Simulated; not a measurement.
C2H6O3Si

Input file:

```
crystal:
  periodic: [false, false, false]
  atoms:
    - { symbol: O, position_ang: [1.201, -1.7857, 1.6488] }
    - { symbol: C, position_ang: [0.7852, -1.4371, 0.5013] }
    - { symbol: C, position_ang: [-0.3819, -0.4539, 0.239] }
    - { symbol: O, position_ang: [-0.7497, 0.0719, 1.5076] }
    - { symbol: Si, position_ang: [0.1438, 0.8421, -1.0397] }
    - { symbol: O, position_ang: [-1.0327, 2.0233, -1.2406] }
    - { symbol: H, position_ang: [1.2632, -1.9103, -0.383] }
    - { symbol: H, position_ang: [-1.1348, -1.0245, -0.1745] }
    - { symbol: H, position_ang: [-0.4149, -0.4782, 2.2528] }
    - { symbol: H, position_ang: [1.3882, 1.536, -0.5766] }
    - { symbol: H, position_ang: [0.3985, 0.185, -2.2994] }
    - { symbol: H, position_ang: [-1.389, 2.3764, -0.4015] }
basis:
  gaussian: { orbitals: def2-SVP }
hamiltonian:
  xc: pbe0
relax:
  f_tol: 0.02
  max_steps: 50
output:
  orbitals: {}
```

Command:

```sh
dft run input.yaml --threads 2 --pin off --max-ram 3072MiB --backend cpu --events-out ev --progress --plain --runs-dir out
```

The fields are those of the run's last geometry, not of the input's.

Theory: RKS PBE0/def2-SVP.

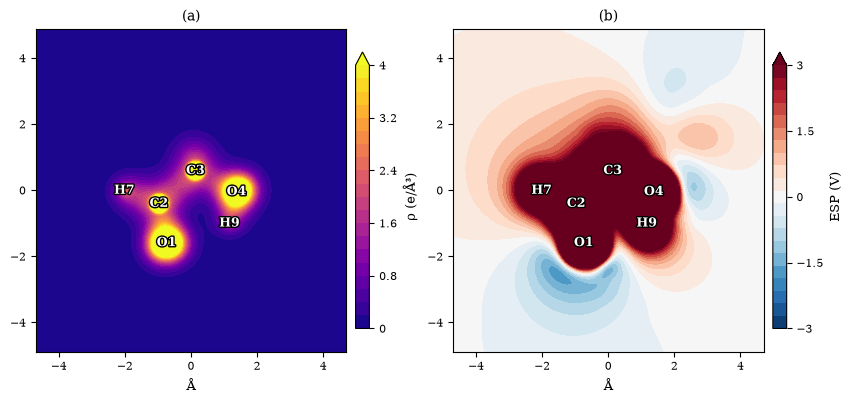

Figure 1. (a) electron density; (b) electrostatic potential on the plane of atoms O1, C2 and C3.

What does the map show?

Answer.
- Atoms in the plane: O, C and H.
- C–O (1.21 Å): the density is about 3.3 e/Å³ at the midpoint.
- C–C (1.49 Å): the density is about 1.8 e/Å³ at the midpoint.
- O–H (0.98 Å): ρ at the midpoint is about 3.7 e/Å³.
- C–H (1.12 Å): ρ at the midpoint is about 1.9 e/Å³.
- In this plane, outside the dense part of the molecule, the potential is most negative (−1.7 V) near O1.

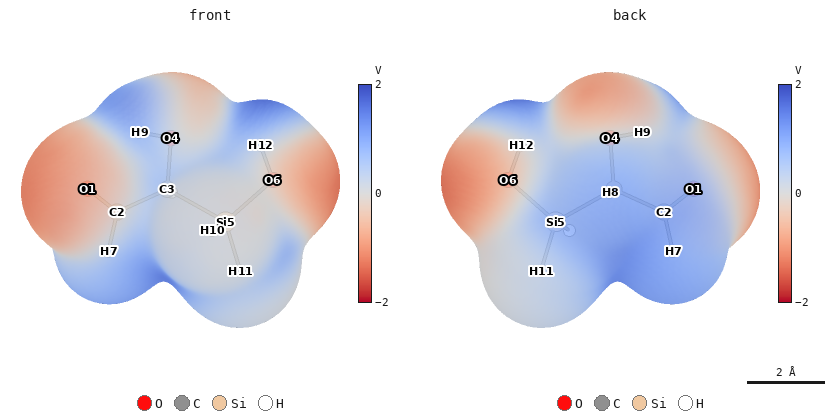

Figure 2. The electrostatic potential painted on the density surface at 0.001 e/bohr³, seen from the front and from behind; red is negative and blue positive.

Where is the surface potential most negative and most positive?

Answer. The most negative region (about −1.3 V, or −30 kcal/mol for a unit charge) lies over O6, the most positive (about +1.5 V, or +35 kcal/mol for a unit charge) over Si5 and H12. O6 is a likely acceptor of a hydrogen bond.

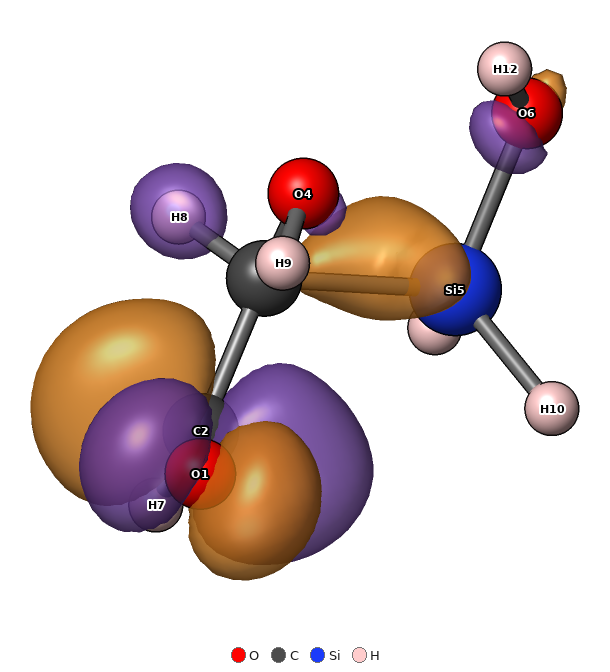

Figure 3. One frontier orbital at ±0.15 Å⁻³ᐟ² (orange and purple are the two phases), seen at an oblique angle.

Which orbital is it: HOMO or LUMO?

Answer. The LUMO, at −1.09 eV. It lies mainly on C2 (about 40 %), O1 (about 30 %), Si5 (about 10 %) and C3 (about 10 %); π-antibonding (π*) across C2–O1.

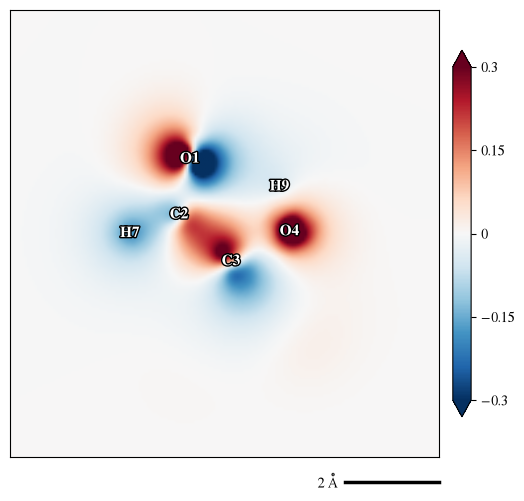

Figure 4. One frontier orbital on the plane of atoms O1, C2 and H7 (values in Å⁻³ᐟ²; the overall sign is arbitrary).

Which orbital is it: HOMO or LUMO?

Answer. The HOMO, at −7.70 eV. It lies mainly on O4 (about 35 %), C3 (about 20 %), O1 (about 10 %), Si5 (about 10 %) and O6 (about 5 %).

Run time: the PBE0/def2-SVP relaxation behind this (12 atoms in its input) took 55 s of wall time on 2 threads of Intel Xeon Platinum 8259CL (Skylake/Cascade Lake), with a peak memory of 0.3 GiB. The host was shared with other jobs. The program was a development build.
